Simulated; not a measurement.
# H4N2Si2: relaxing the atoms, batch in weak fields and harmonic vibrations

Aim: for H4N2Si2, 6 runs in a chain (relaxing the atoms, batch in weak fields and harmonic vibrations).

Program: an electronic-structure code. Level of theory: DFT wB97X-V, Gaussian basis cc-pV(T+d)Z, and further levels as typed in the inputs. These are calculated values, not measurements.

## Step 1: The system as given

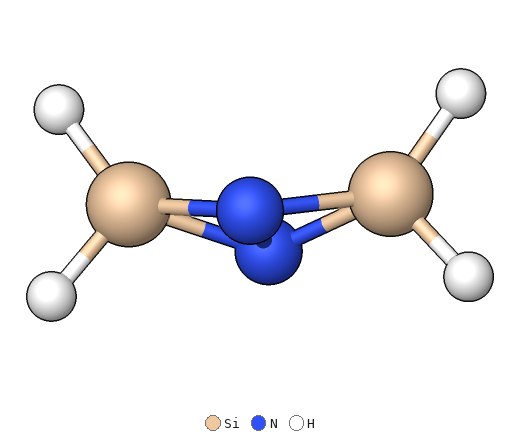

Start, viewed from a chosen angle; silicon light orange, nitrogen blue, hydrogen white.

Structure file:

```xyz
8

Si    1.5662   -0.0061    0.1947
Si   -1.5607    0.0087    0.1770
N     0.0174    0.7424   -0.1968
N    -0.0025   -0.7354   -0.2206
H     2.3968   -0.0038    1.4113
H     2.4890   -0.0017   -0.9088
H    -2.3996    0.0058    1.3890
H    -2.4886    0.0090   -0.8950
```

## Step 2: Relaxing the atoms: H4N2Si2

Contents of input.yaml:

```yaml
relax:
  f_tol: 0.001
  max_steps: 200
crystal:
  periodic: [false, false, false]
  atoms:
    - { symbol: Si, position_ang: [1.566243, -0.006118, 0.194718] }
    - { symbol: Si, position_ang: [-1.56073, 0.008654, 0.176985] }
    - { symbol: "N", position_ang: [0.017448, 0.742388, -0.19681] }
    - { symbol: "N", position_ang: [-0.002494, -0.735379, -0.220601] }
    - { symbol: H, position_ang: [2.396776, -0.003841, 1.411338] }
    - { symbol: H, position_ang: [2.489001, -0.001724, -0.908779] }
    - { symbol: H, position_ang: [-2.399578, 0.005828, 1.388994] }
    - { symbol: H, position_ang: [-2.488553, 0.009016, -0.894975] }
basis:
  gaussian: { orbitals: "cc-pV(T+d)Z.json" }
hamiltonian:
  xc: { name: wB97X-V }
```

On the command line:

```bash
dft run input.yaml --threads 4 --pin off --max-ram 8192MiB --backend cpu --events-out ev --progress --plain --runs-dir out
```

Standard output, cut to the lines that bear on the results:

```text
Warning: RAYON_NUM_THREADS=4 ignored (pool sized by the plan → 4); use --threads N
[...]
Functional definition: wB97X-V
[...]
      + integral(e_c_pw_opposite_spin*poly(b97_u_opposite, cos0, cos1)) + vv10(b, c)
1224 factors; their error is unknown
288 factors; integrals over basis functions are off by at most 9.2e-7 eV
[...]
mean field -18795.44239570 eV, -690.7197680334 hartree, gradient 3.6e-5 eV, S^2 0.000000; 0 other end points of the search recorded, 0 dependent functions left out
[...]
reference -18795.44239362 eV, -690.7197679570 hartree; 23, 23 occupied and 171, 171 virtual orbitals, 1224 factors
relax step   1: F+E_penalty+E_count = -18795.44239570 eV  Δ(F+E_penalty+E_count) = +0.000e0 eV  max|allowed force component| = 3.974e0 eV/Å  Δτ_max = 0.0000 Å  (33 SCF iters, accepted)
[...]
relax step   3: F+E_penalty+E_count = -18796.85071381 eV  Δ(F+E_penalty+E_count) = -5.940e-1 eV  max|allowed force component| = 8.147e-1 eV/Å  Δτ_max = 0.1983 Å  (44 SCF iters, accepted)
[...]
relax step   5: F+E_penalty+E_count = -18797.02188080 eV  Δ(F+E_penalty+E_count) = -5.846e-2 eV  max|allowed force component| = 1.539e-1 eV/Å  Δτ_max = 0.1654 Å  (37 SCF iters, accepted)
[...]
relax step   7: F+E_penalty+E_count = -18797.03486011 eV  Δ(F+E_penalty+E_count) = -2.554e-3 eV  max|allowed force component| = 1.907e-2 eV/Å  Δτ_max = 0.0615 Å  (37 SCF iters, accepted)
[...]
relax step   9: F+E_penalty+E_count = -18797.03496175 eV  Δ(F+E_penalty+E_count) = -1.016e-4 eV  max|allowed force component| = 4.501e-3 eV/Å  Δτ_max = 0.0035 Å  (28 SCF iters, accepted)
[...]
relax step  10: F+E_penalty+E_count = -18797.03496831 eV  Δ(F+E_penalty+E_count) = -6.561e-6 eV  max|allowed force component| = 2.258e-4 eV/Å  Δτ_max = 0.0016 Å  (26 SCF iters, accepted)
1224 factors; their error is unknown
288 factors; integrals over basis functions are off by at most 8.8e-7 eV
[...]
mean field -18797.03496831 eV, -690.7782939977 hartree, gradient 8.7e-5 eV, S^2 0.000000; 1 other end points of the search recorded, 0 dependent functions left out
[...]
reference -18797.03496633 eV, -690.7782939245 hartree; 23, 23 occupied and 171, 171 virtual orbitals, 1224 factors
Total energy: -18797.03496633 eV, -690.7782939245 hartree
Atom 0 at     1.327953    -0.001646     0.108200 Å, force    -0.000072    -0.000002     0.000223 eV/Å
Atom 1 at    -1.323387     0.006417     0.104333 Å, force     0.000057    -0.000025     0.000226 eV/Å
Atom 2 at     0.005947     0.891930    -0.550280 Å, force    -0.000088     0.000113    -0.000013 eV/Å
Atom 3 at     0.000556    -0.882656    -0.556360 Å, force     0.000096    -0.000086    -0.000015 eV/Å
Atom 4 at     1.555253    -0.007314     1.571550 Å, force     0.000155    -0.000016    -0.000120 eV/Å
Atom 5 at     2.595666    -0.002888    -0.643012 Å, force     0.000031    -0.000029    -0.000087 eV/Å
Atom 6 at    -1.554989     0.002129     1.567014 Å, force    -0.000147     0.000025    -0.000128 eV/Å
Atom 7 at    -2.588887     0.012853    -0.650576 Å, force    -0.000032     0.000020    -0.000086 eV/Å
Dipole moment:    -0.000609    -0.001429     0.415308 e Å
```

Wall time 54 s (4 threads of AMD EPYC 7R43 (Zen 3), shared host); peak memory 0.65 GiB.

The steps of the relaxation:

| step | E - E(step 1) (eV) | largest force component (eV/Å) |
| --- | --- | --- |
| 1 | 0.0000 | 3.9741 |
| 2 | -0.8144 | 2.5895 |
| 3 | -1.4083 | 0.8147 |
| 4 | -1.5210 | 0.1859 |
| 5 | -1.5795 | 0.1539 |
| 6 | -1.5899 | 0.0536 |
| 7 | -1.5925 | 0.0191 |
| 8 | -1.5924 | 0.0397 |
| 9 | -1.5926 | 0.0045 |
| 10 | -1.5926 | 0.0002 |

Step 1 is the start. Step 8 was tried and not accepted.

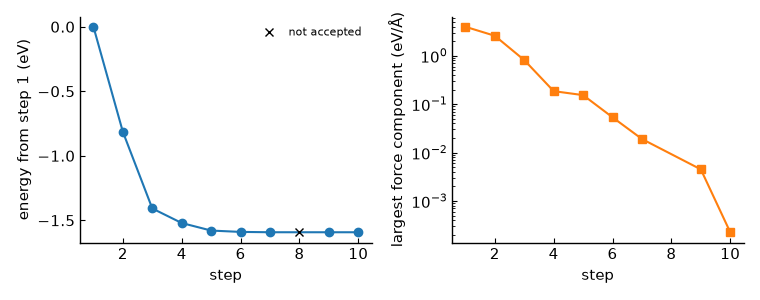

Energy and largest force along the relaxation.

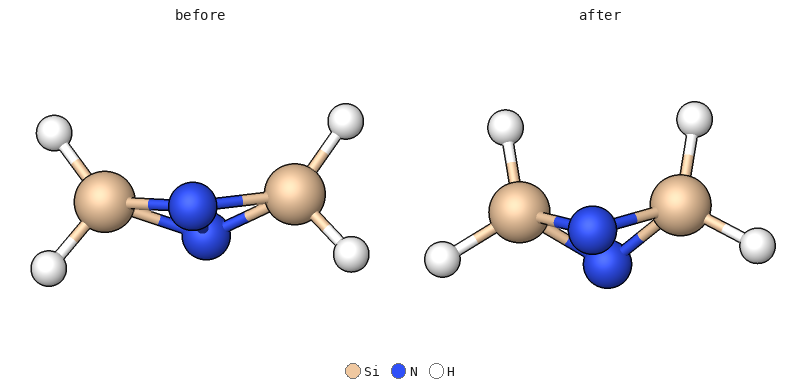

The structure before (left) and after (right) the relaxation, drawn at the same scale.

Before: Bond lengths: Si1–N3 1.764 Å, Si2–N3 1.780 Å, Si1–N4 1.779 Å, Si2–N4 1.772 Å, N3–N4 1.478 Å, Si1–H5 1.473 Å, Si1–H6 1.438 Å, Si2–H7 1.474 Å, Si2–H8 1.418 Å. Angles (14 of 18 angles, heavy atoms first): Si1–N3–Si2 123.8°, Si1–N3–N4 65.9°, Si2–N3–N4 65.1°, N3–Si1–N4 49.3°, N3–Si2–N4 49.2°, Si1–N4–Si2 123.4°, Si1–N4–N3 64.8°, Si2–N4–N3 65.7°, N3–Si1–H5 132.7°, N3–Si1–H6 113.1°, N4–Si1–H5 133.7°, N4–Si1–H6 112.8°, N3–Si2–H7 132.7°, N3–Si2–H8 114.9°.

After: Bond lengths: Si1–N3 1.726 Å, Si2–N3 1.726 Å, Si1–N4 1.726 Å, Si2–N4 1.726 Å, Si1–H5 1.481 Å, Si1–H6 1.474 Å, Si2–H7 1.481 Å, Si2–H8 1.474 Å. Angles: N3–Si2–N4 61.9°, N3–Si2–H7 119.8°, N3–Si2–H8 117.7°, N4–Si2–H7 119.8°, N4–Si2–H8 117.7°, H7–Si2–H8 111.8°, N3–Si1–N4 61.9°, N3–Si1–H5 119.8°, N3–Si1–H6 117.7°, N4–Si1–H5 119.8°, N4–Si1–H6 117.7°, H5–Si1–H6 111.8°, Si1–N3–Si2 100.3°, Si1–N4–Si2 100.3°.

## Step 3: Batch in weak fields

It takes final geometries of earlier steps.

Contents of input.yaml:

```yaml
hamiltonian:
  xc: { name: wB97X-V }
batch:
  members: [f0p.yaml, f0m.yaml, f1p.yaml, f1m.yaml, f2p.yaml, f2m.yaml]
output:
  forces: true
scf:
  lower_state_search: "off"
# f0m.yaml, one of 6 members:
crystal:
  periodic: [false, false, false]
  atoms:
    - { symbol: Si, position_ang: [1.32795312, -0.00164609, 0.10820038] }
    - { symbol: Si, position_ang: [-1.32338712, 0.00641653, 0.10433345] }
    - { symbol: "N", position_ang: [0.0059474, 0.89192993, -0.55028006] }
    - { symbol: "N", position_ang: [0.00055607, -0.88265641, -0.55636022] }
    - { symbol: H, position_ang: [1.55525317, -0.00731445, 1.57155034] }
    - { symbol: H, position_ang: [2.59566603, -0.00288772, -0.64301221] }
    - { symbol: H, position_ang: [-1.55498902, 0.00212941, 1.56701396] }
    - { symbol: H, position_ang: [-2.58888664, 0.01285278, -0.65057564] }
basis:
  gaussian:
    orbitals: "cc-pV(T+d)Z.json"
    point_charges:
      - { charge: 2.500062, position_ang: [60.002264, 0.002353, 0.118859] }
      - { charge: -2.500062, position_ang: [-59.997736, 0.002353, 0.118859] }
```

Standard output, cut to the lines that bear on the results:

```text
Warning: RAYON_NUM_THREADS=4 ignored (pool sized by the plan → 4); use --threads N
[...]
Functional definition: wB97X-V
[...]
      + integral(e_c_pw_opposite_spin*poly(b97_u_opposite, cos0, cos1)) + vv10(b, c)
[...]
      + integral(e_c_pw_opposite_spin*poly(b97_u_opposite, cos0, cos1)) + vv10(b, c)
[...]
      + integral(e_c_pw_opposite_spin*poly(b97_u_opposite, cos0, cos1)) + vv10(b, c)
[...]
      + integral(e_c_pw_opposite_spin*poly(b97_u_opposite, cos0, cos1)) + vv10(b, c)
[...]
      + integral(e_c_pw_opposite_spin*poly(b97_u_opposite, cos0, cos1)) + vv10(b, c)
[...]
      + integral(e_c_pw_opposite_spin*poly(b97_u_opposite, cos0, cos1)) + vv10(b, c)
Member 3: Total energy: -18797.03508000 eV, -690.7782981020 hartree
Member 3: Atom 0 at     1.327953    -0.001646     0.108200 Å, force    -0.000018    -0.014916     0.000226 eV/Å
[...]
Member 5: Atom 0 at     1.327953    -0.001646     0.108200 Å, force    -0.000089     0.000086    -0.020593 eV/Å
Member 5: Atom 1 at    -1.323387     0.006417     0.104333 Å, force     0.000035     0.000065    -0.020578 eV/Å
Member 5: Atom 2 at     0.005947     0.891930    -0.550280 Å, force    -0.000075    -0.000956     0.010745 eV/Å
Member 5: Atom 3 at     0.000556    -0.882656    -0.556360 Å, force     0.000115     0.001035     0.010911 eV/Å
Member 5: Atom 4 at     1.555253    -0.007314     1.571550 Å, force     0.000001    -0.000080     0.005473 eV/Å
Member 5: Atom 5 at     2.595666    -0.002888    -0.643012 Å, force    -0.000224    -0.000078     0.004299 eV/Å
Member 5: Atom 6 at    -1.554989     0.002129     1.567014 Å, force     0.000010    -0.000043     0.005462 eV/Å
Member 5: Atom 7 at    -2.588887     0.012853    -0.650576 Å, force     0.000229    -0.000029     0.004302 eV/Å
Member 5: Dipole moment:    -0.000614    -0.001424     0.404354 e Å
Member 5: Checks for a lower state left out: stability, starts, cluster_reference, orbital_swaps, neighbouring_geometries, increment
```

Run time: 26 s. Hardware: 4 threads of AMD EPYC 7R43 (Zen 3), shared host; peak memory 1.8 GiB.

## Step 4: Harmonic vibrations

It takes the final geometry of step 3.

Edit input.yaml of step 3 so:

```diff
@@ -1,10 +1 @@
-hamiltonian:
-  xc: { name: wB97X-V }
-batch:
-  members: [f0p.yaml, f0m.yaml, f1p.yaml, f1m.yaml, f2p.yaml, f2m.yaml]
-output:
-  forces: true
-scf:
-  lower_state_search: "off"
-# f0m.yaml, one of 6 members:
 crystal:
@@ -21,6 +12,5 @@
 basis:
-  gaussian:
-    orbitals: "cc-pV(T+d)Z.json"
-    point_charges:
-      - { charge: 2.500062, position_ang: [60.002264, 0.002353, 0.118859] }
-      - { charge: -2.500062, position_ang: [-59.997736, 0.002353, 0.118859] }
+  gaussian: { orbitals: "cc-pV(T+d)Z.json" }
+hamiltonian:
+  xc: { name: wB97X-V }
+phonons: {}
```

On the command line:

```bash
dft run input.yaml --threads 4 --pin off --max-ram 8192MiB --backend cpu --events-out ev --progress --plain --runs-dir out
```

Standard output, cut to the lines that bear on the results:

```text
Warning: RAYON_NUM_THREADS=4 ignored (pool sized by the plan → 4); use --threads N
[...]
Functional definition: wB97X-V
[...]
      + integral(e_c_pw_opposite_spin*poly(b97_u_opposite, cos0, cos1)) + vv10(b, c)
1224 factors; their error is unknown
288 factors; integrals over basis functions are off by at most 8.8e-7 eV
[...]
mean field -18797.03495761 eV, -690.7782936043 hartree, gradient 8.0e-5 eV, S^2 0.000000; 0 other end points of the search recorded, 0 dependent functions left out
[...]
reference -18797.03495563 eV, -690.7782935314 hartree; 23, 23 occupied and 171, 171 virtual orbitals, 1224 factors
[...]
1224 factors; their error is unknown
288 factors; integrals over basis functions are off by at most 8.8e-7 eV
mean field -18797.03479763 eV, -690.7782877253 hartree, gradient 3.0e-6 eV, S^2 0.000000; 0 other end points of the search recorded, 0 dependent functions left out
[...]
reference -18797.03489266 eV, -690.7782912174 hartree; 23, 23 occupied and 171, 171 virtual orbitals, 1224 factors
[...]
1224 factors; their error is unknown
288 factors; integrals over basis functions are off by at most 8.8e-7 eV
mean field -18797.03489592 eV, -690.7782913372 hartree, gradient 2.3e-6 eV, S^2 0.000000; 0 other end points of the search recorded, 0 dependent functions left out
[...]
reference -18797.03489394 eV, -690.7782912644 hartree; 23, 23 occupied and 171, 171 virtual orbitals, 1224 factors
[...]
1224 factors; their error is unknown
288 factors; integrals over basis functions are off by at most 8.8e-7 eV
mean field -18797.03492693 eV, -690.7782924767 hartree, gradient 1.4e-6 eV, S^2 0.000000; 0 other end points of the search recorded, 0 dependent functions left out
[...]
reference -18797.03492494 eV, -690.7782924038 hartree; 23, 23 occupied and 171, 171 virtual orbitals, 1224 factors
[...]
1224 factors; their error is unknown
288 factors; integrals over basis functions are off by at most 8.7e-7 eV
[...]
```

## Step 5: The log goes on: wb97x_v-vib

Output, continued, cut to the lines that bear on the results:

```text
mean field -18797.03492617 eV, -690.7782924487 hartree, gradient 2.3e-6 eV, S^2 0.000000; 0 other end points of the search recorded, 0 dependent functions left out
[...]
reference -18797.03492418 eV, -690.7782923759 hartree; 23, 23 occupied and 171, 171 virtual orbitals, 1224 factors
[...]
1224 factors; their error is unknown
288 factors; integrals over basis functions are off by at most 8.8e-7 eV
mean field -18797.03494904 eV, -690.7782932892 hartree, gradient 1.3e-6 eV, S^2 0.000000; 0 other end points of the search recorded, 0 dependent functions left out
[...]
reference -18797.03494706 eV, -690.7782932164 hartree; 23, 23 occupied and 171, 171 virtual orbitals, 1224 factors
[...]
1224 factors; their error is unknown
288 factors; integrals over basis functions are off by at most 8.8e-7 eV
[...]
Atom 0 at     1.327953    -0.001646     0.108200 Å, force    -0.000093     0.000067     0.000176 eV/Å
Atom 1 at    -1.323387     0.006417     0.104333 Å, force     0.000076     0.000046     0.000177 eV/Å
Atom 2 at     0.005947     0.891930    -0.550280 Å, force    -0.000088     0.000302     0.000001 eV/Å
Atom 3 at     0.000556    -0.882656    -0.556360 Å, force     0.000095    -0.000218     0.000152 eV/Å
Atom 4 at     1.555253    -0.007314     1.571550 Å, force     0.000154    -0.000070    -0.000142 eV/Å
Atom 5 at     2.595666    -0.002888    -0.643012 Å, force     0.000036    -0.000073    -0.000107 eV/Å
Atom 6 at    -1.554989     0.002129     1.567014 Å, force    -0.000144    -0.000032    -0.000150 eV/Å
Atom 7 at    -2.588887     0.012853    -0.650576 Å, force    -0.000036    -0.000022    -0.000106 eV/Å
Dipole moment:    -0.000609    -0.001428     0.415310 e Å
Vibrations: 212.17 490.75 514.48 543.48 667.43 688.65 707.12 718.94 836.55 861.33 887.22 981.44 1004.38 1027.80 2249.68 2259.38 2296.98 2300.43 cm⁻¹, zero-point energy 1.193237 eV
```

It took 2.8 min on 4 threads of AMD EPYC 7R43 (Zen 3), shared host; peak memory 0.66 GiB.

Harmonic frequencies from the force constants, with rigid motions projected out (i: imaginary):

| mode | cm⁻¹ | IR (km/mol) |
| --- | --- | --- |
| 1 | 212 | 5.2 |
| 2 | 491 | 6.6 |
| 3 | 515 | 0.0 |
| 4 | 544 | 4.0 |
| 5 | 668 | 21.3 |
| 6 | 689 | 1.0 |
| 7 | 707 | 89.3 |
| 8 | 719 | 0.0 |
| 9 | 837 | 126.1 |
| 10 | 861 | 0.0 |
| 11 | 888 | 11.5 |
| 12 | 982 | 37.5 |
| 13 | 1005 | 450.2 |
| 14 | 1028 | 31.5 |
| 15 | 2250 | 28.2 |
| 16 | 2260 | 177.1 |
| 17 | 2297 | 165.9 |
| 18 | 2301 | 40.4 |

## Step 6: Relaxing the atoms: B2PLYP, Gaussian basis cc-pV(T+d)Z

Contents of input.yaml:

```yaml
relax:
  f_tol: 0.001
  max_steps: 200
crystal:
  periodic: [false, false, false]
  atoms:
    - { symbol: Si, position_ang: [1.566243, -0.006118, 0.194718] }
    - { symbol: Si, position_ang: [-1.56073, 0.008654, 0.176985] }
    - { symbol: "N", position_ang: [0.017448, 0.742388, -0.19681] }
    - { symbol: "N", position_ang: [-0.002494, -0.735379, -0.220601] }
    - { symbol: H, position_ang: [2.396776, -0.003841, 1.411338] }
    - { symbol: H, position_ang: [2.489001, -0.001724, -0.908779] }
    - { symbol: H, position_ang: [-2.399578, 0.005828, 1.388994] }
    - { symbol: H, position_ang: [-2.488553, 0.009016, -0.894975] }
basis:
  gaussian: { orbitals: "cc-pV(T+d)Z.json" }
hamiltonian:
  xc: { name: B2PLYP }
```

On the command line:

```bash
dft run input.yaml --threads 4 --pin off --max-ram 8192MiB --backend cpu --events-out ev --progress --plain --runs-dir out
```

Standard output, cut to the lines that bear on the results:

```text
Warning: RAYON_NUM_THREADS=4 ignored (pool sized by the plan → 4); use --threads N
[...]
Functional definition: B2PLYP
[...]
1345 factors; integrals over basis functions are off by at most 3.4e-4 eV
[...]
mean field -18784.30570206 eV, -690.3105020911 hartree, gradient 1.5e-6 eV, S^2 0.000000; 0 other end points of the search recorded, 0 dependent functions left out
12 core orbitals not correlated: weight in the atoms' cores, before any rotation towards them, 1.000 or more for the frozen orbitals, at most 0.000 for the correlated occupied ones
reference -18784.30587375 eV, -690.3105084005 hartree; 11, 11 occupied and 171, 171 virtual orbitals, 1345 factors
second order -21.83287527 eV of doubles, -0.00000000 eV of singles
[...]
relax step   1: F+E_penalty+E_count = -18790.20057839 eV  Δ(F+E_penalty+E_count) = +0.000e0 eV  max|allowed force component| = 4.387e0 eV/Å  Δτ_max = 0.0000 Å  (49 SCF iters, accepted)
[...]
reference -18785.91242447 eV, -690.3695480504 hartree; 11, 11 occupied and 171, 171 virtual orbitals, 1345 factors
second order -22.24137643 eV of doubles, -0.00000000 eV of singles
[...]
Total energy: -18791.91759610 eV, -690.5902340375 hartree
Atom 0 at     1.329499    -0.001635     0.107995 Å, force    -0.000205     0.000094     0.000032 eV/Å
Atom 1 at    -1.324934     0.006420     0.104088 Å, force     0.000240    -0.000061     0.000011 eV/Å
Atom 2 at     0.006028     0.936261    -0.511859 Å, force    -0.000171     0.000363     0.000198 eV/Å
Atom 3 at     0.000378    -0.927289    -0.518148 Å, force     0.000160    -0.000390     0.000202 eV/Å
Atom 4 at     1.605044    -0.007362     1.557530 Å, force     0.000002    -0.000009    -0.000079 eV/Å
Atom 5 at     2.576760    -0.002733    -0.666983 Å, force    -0.000153    -0.000095    -0.000157 eV/Å
Atom 6 at    -1.604770     0.002426     1.552805 Å, force    -0.000021    -0.000003    -0.000055 eV/Å
Atom 7 at    -2.569893     0.012737    -0.674559 Å, force     0.000148     0.000101    -0.000153 eV/Å
Dipole moment:    -0.000565    -0.001287     0.379390 e Å
```

Run time: 87 s. Hardware: 4 threads of AMD EPYC 7R43 (Zen 3), shared host; peak memory 0.68 GiB.

Step by step:

| step | energy from step 1 (eV) | largest force component (eV/Å) |
| --- | --- | --- |
| 1 | 0.0000 | 4.3868 |
| 2 | -0.8010 | 3.0412 |
| 3 | -1.5438 | 0.8981 |
| 4 | -1.6678 | 0.1884 |
| 5 | -1.7078 | 0.1269 |
| 6 | -1.7163 | 0.0262 |
| 7 | -1.7168 | 0.0301 |
| 8 | -1.7168 | 0.0077 |
| 9 | -1.7169 | 0.0004 |

Step 1 is the start.

Before: Bond lengths: Si1–N3 1.764 Å, Si2–N3 1.780 Å, Si1–N4 1.779 Å, Si2–N4 1.772 Å, N3–N4 1.478 Å, Si1–H5 1.473 Å, Si1–H6 1.438 Å, Si2–H7 1.474 Å, Si2–H8 1.418 Å. Angles (14 of 18 angles, heavy atoms first): Si1–N3–Si2 123.8°, Si1–N3–N4 65.9°, Si2–N3–N4 65.1°, N3–Si1–N4 49.3°, N3–Si2–N4 49.2°, Si1–N4–Si2 123.4°, Si1–N4–N3 64.8°, Si2–N4–N3 65.7°, N3–Si1–H5 132.7°, N3–Si1–H6 113.1°, N4–Si1–H5 133.7°, N4–Si1–H6 112.8°, N3–Si2–H7 132.7°, N3–Si2–H8 114.9°.

After: Bond lengths: Si1–N3 1.737 Å, Si2–N3 1.737 Å, Si1–N4 1.737 Å, Si2–N4 1.737 Å, Si1–H5 1.476 Å, Si1–H6 1.468 Å, Si2–H7 1.476 Å, Si2–H8 1.468 Å. Angles: N3–Si2–N4 64.9°, N3–Si2–H7 119.7°, N3–Si2–H8 117.4°, N4–Si2–H7 119.7°, N4–Si2–H8 117.3°, H7–Si2–H8 111.1°, N3–Si1–N4 64.9°, N3–Si1–H5 119.7°, N3–Si1–H6 117.3°, N4–Si1–H5 119.7°, N4–Si1–H6 117.4°, H5–Si1–H6 111.1°, Si1–N3–Si2 99.7°, Si1–N4–Si2 99.7°.

[end of part 1 of 2]
